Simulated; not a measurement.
# C3H10OSi (trimethylsilanol) at B3LYP/6-31G(d) (Cartesian functions)

What is the vertical ionisation energy of C3H10OSi (trimethylsilanol) at B3LYP/6-31G* (Cartesian functions)? 

The results are computed with an electronic-structure code.

78 further runs of the same task are left out: 1 that didn't finish, 77 set aside as unsound or not needed.

## (1) The molecule

C3H10OSi has 15 atoms, charge 0, and is taken as a singlet. As SMILES, `C[Si](C)(C)O`. Geometry: relaxed at PBE0-D4/def2-TZVP. This is one conformer, not always the lowest.

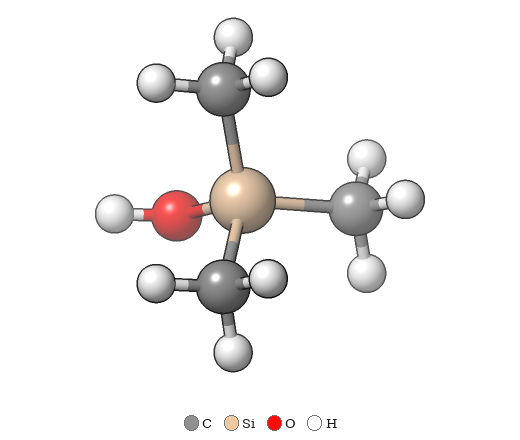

Viewed from a chosen angle; carbon grey, silicon light orange, oxygen red, hydrogen white.

## (2) A single-point energy at B3LYP/6-31G(d) (Cartesian functions)

The input, run.yaml:

```yaml
crystal:
  periodic: [false, false, false]
  atoms:
    - {symbol: C, position_ang: [-1.759880, 0.191150, 0.071540]}
    - {symbol: Si, position_ang: [0.089930, 0.200980, -0.204700]}
    - {symbol: C, position_ang: [0.959910, 0.370300, 1.442320]}
    - {symbol: C, position_ang: [0.639300, -1.339490, -1.093220]}
    - {symbol: O, position_ang: [0.516200, 1.448090, -1.213440]}
    - {symbol: H, position_ang: [-2.095970, 1.106050, 0.568270]}
    - {symbol: H, position_ang: [-2.057470, -0.651720, 0.702020]}
    - {symbol: H, position_ang: [-2.296730, 0.107790, -0.876880]}
    - {symbol: H, position_ang: [0.664600, 1.288070, 1.959260]}
    - {symbol: H, position_ang: [2.044780, 0.393380, 1.311290]}
    - {symbol: H, position_ang: [0.718200, -0.468650, 2.101280]}
    - {symbol: H, position_ang: [0.405110, -2.234400, -0.510590]}
    - {symbol: H, position_ang: [1.717690, -1.322690, -1.268870]}
    - {symbol: H, position_ang: [0.142180, -1.426990, -2.062380]}
    - {symbol: H, position_ang: [0.312140, 2.338130, -0.925910]}
basis:
  gaussian: {orbitals: "6-31G*"}
hamiltonian: {xc: {name: B3LYP}}
accuracy: high
output: {orbitals: {seedname: orbitals}}
```

Started as:

```sh
$ dft run run.yaml --threads 1 --pin off --max-ram 3480MiB --events-out events.jsonl --progress --plain --runs-dir runs
```

What it wrote:

```text
Warning: RAYON_NUM_THREADS=1 ignored (pool sized by the plan → 1); use --threads N
Functional definition: B3LYP
  name "B3LYP"
  parameter a0 = 0.2
  parameter ax = 0.72
  parameter ac = 0.81
  exchange = (1 - a0 - ax)*slater_x + ax*b88_x + a0*exact_x
  correlation = (1 - ac)*vwn_rpa_c + ac*lyp_c
2395 factors; integrals over basis functions are off by at most 3.7e-9 eV
mean field evaluation 1: about -13186.6135 eV, gradient 8.3e1 eV
mean field evaluation 2: about -13178.9000 eV, gradient 1.0e2 eV
mean field evaluation 4: about -13200.8996 eV, gradient 2.9e0 eV
mean field evaluation 8: about -13201.1263 eV, gradient 1.3e-1 eV
mean field evaluation 16: about -13201.1264 eV, gradient 7.5e-6 eV
mean field -13201.12638581 eV, -485.1324466335 hartree, gradient 6.5e-8 eV, S^2 0.000000; 0 other end points of the search recorded, 0 dependent functions left out
reference -13201.12642687 eV, -485.1324481425 hartree; 25, 25 occupied and 74, 74 virtual orbitals, 2395 factors
Total energy: -13201.12642687 eV, -485.1324481425 hartree
```

Wall time 14 s (1 thread of Arm Neoverse V2, shared host); peak memory 0.39 GiB.

## (3) The doublet cation, same level

The input, molecule.yaml:

```yaml
crystal:
  periodic: [false, false, false]
  atoms:
    - {symbol: C, position_ang: [-1.759880, 0.191150, 0.071540]}
    - {symbol: Si, position_ang: [0.089930, 0.200980, -0.204700]}
    - {symbol: C, position_ang: [0.959910, 0.370300, 1.442320]}
    - {symbol: C, position_ang: [0.639300, -1.339490, -1.093220]}
    - {symbol: O, position_ang: [0.516200, 1.448090, -1.213440]}
    - {symbol: H, position_ang: [-2.095970, 1.106050, 0.568270]}
    - {symbol: H, position_ang: [-2.057470, -0.651720, 0.702020]}
    - {symbol: H, position_ang: [-2.296730, 0.107790, -0.876880]}
    - {symbol: H, position_ang: [0.664600, 1.288070, 1.959260]}
    - {symbol: H, position_ang: [2.044780, 0.393380, 1.311290]}
    - {symbol: H, position_ang: [0.718200, -0.468650, 2.101280]}
    - {symbol: H, position_ang: [0.405110, -2.234400, -0.510590]}
    - {symbol: H, position_ang: [1.717690, -1.322690, -1.268870]}
    - {symbol: H, position_ang: [0.142180, -1.426990, -2.062380]}
    - {symbol: H, position_ang: [0.312140, 2.338130, -0.925910]}
basis:
  gaussian:
    orbitals: "6-31G*"
total_charge: 1
magnetization:
  spin_polarized: true
  initial_magnetization: 1
hamiltonian:
  xc: {name: B3LYP}
accuracy: high
output:
  orbitals: {seedname: orbitals}
```

Started as:

```sh
$ dft run molecule.yaml --threads 1 --pin off --max-ram 3480MiB --events-out events.jsonl --progress --plain --runs-dir runs
```

What it wrote:

```text
Warning: RAYON_NUM_THREADS=1 ignored (pool sized by the plan → 1); use --threads N
Functional definition: B3LYP
  name "B3LYP"
  parameter a0 = 0.2
  parameter ax = 0.72
  parameter ac = 0.81
  exchange = (1 - a0 - ax)*slater_x + ax*b88_x + a0*exact_x
  correlation = (1 - ac)*vwn_rpa_c + ac*lyp_c
2395 factors; integrals over basis functions are off by at most 3.7e-9 eV
mean field evaluation 1: about -13172.9212 eV, gradient 6.7e1 eV
mean field evaluation 2: about -13150.7737 eV, gradient 9.6e1 eV
mean field evaluation 4: about -13191.1115 eV, gradient 3.3e0 eV
mean field evaluation 8: about -13191.3737 eV, gradient 1.2e0 eV
mean field evaluation 16: about -13191.3803 eV, gradient 1.7e-3 eV
mean field evaluation 32: about -13191.3803 eV, gradient 5.9e-7 eV
mean field -13191.38034980 eV, -484.7742864166 hartree, gradient 4.2e-8 eV, S^2 0.756204; 3 other end points of the search recorded, 0 dependent functions left out
reference -13191.38038898 eV, -484.7742878562 hartree; 25, 24 occupied and 74, 75 virtual orbitals, 2395 factors
Total energy: -13191.38038898 eV, -484.7742878562 hartree
```

It took 49 s on 1 thread of Arm Neoverse V2, shared host; peak memory 0.56 GiB.

## (4) Outcome

At B3LYP/6-31G* (Cartesian functions):

| quantity | value |
| --- | --- |
| singlet C3H10OSi: total energy | -485.13245 Eh |
| singlet C3H10OSi: HOMO energy | -7.44 eV |
| singlet C3H10OSi: LUMO energy | 1.50 eV |
| singlet C3H10OSi: HOMO–LUMO gap | 8.93 eV |
| doublet cation: total energy | -484.77429 Eh |
| doublet cation: HOMO energy (highest over α and β) | -13.35 eV |
| doublet cation: LUMO energy (lowest over α and β) | -12.04 eV |
| doublet cation: ⟨S²⟩ | 0.756 |
| vertical ionisation energy (to the doublet cation) | 9.746 eV |

What this shows: The vertical ionisation energy comes to 9.75 eV (225 kcal/mol). The negative HOMO energy of the first species, 7.44 eV, lies 2.31 eV below that difference.
